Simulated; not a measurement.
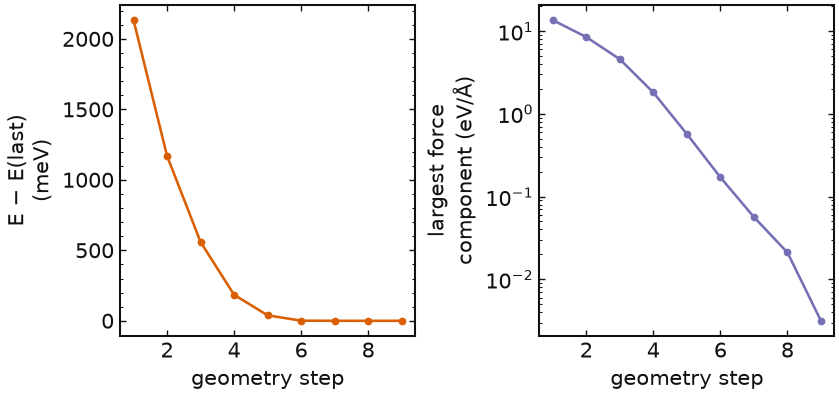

History of a geometry optimisation.

```
crystal:
  periodic: [false, false, false]
  atoms:
    - {symbol: C, position_ang: [-0.102901, 0.200153, -0.191658]}
    - {symbol: S, position_ang: [-0.212225, -0.578333, 1.185844]}
    - {symbol: Se, position_ang: [0.925525, -1.358081, -0.136070]}
    - {symbol: H, position_ang: [-0.900953, 0.355525, -0.816454]}
    - {symbol: H, position_ang: [0.219309, 1.226912, -0.229929]}
basis:
  gaussian: {orbitals: pcseg-2}
hamiltonian: {xc: hf}
relax: {f_tol: 0.01, max_steps: 30, max_displacement: 0.05}
```

Launched with:
```bash
dft run in.yaml --threads 2 --pin off --events-out ev --progress --plain --max-ram 3481MiB
```

### How did it end, and what did it gain?

The optimisation met its thresholds at geometry 9, counting the start as the first. The energy fell by about 2100 meV from the first step to the last. The largest force on an atom goes from about 14 eV/Å at the start to 3 × 10⁻³ eV/Å at the end.

The run behind this (5 atoms in its input) needed 12 s of wall time on 2 threads of Intel Xeon 6975P-C. The host was shared, and the program was a development build.
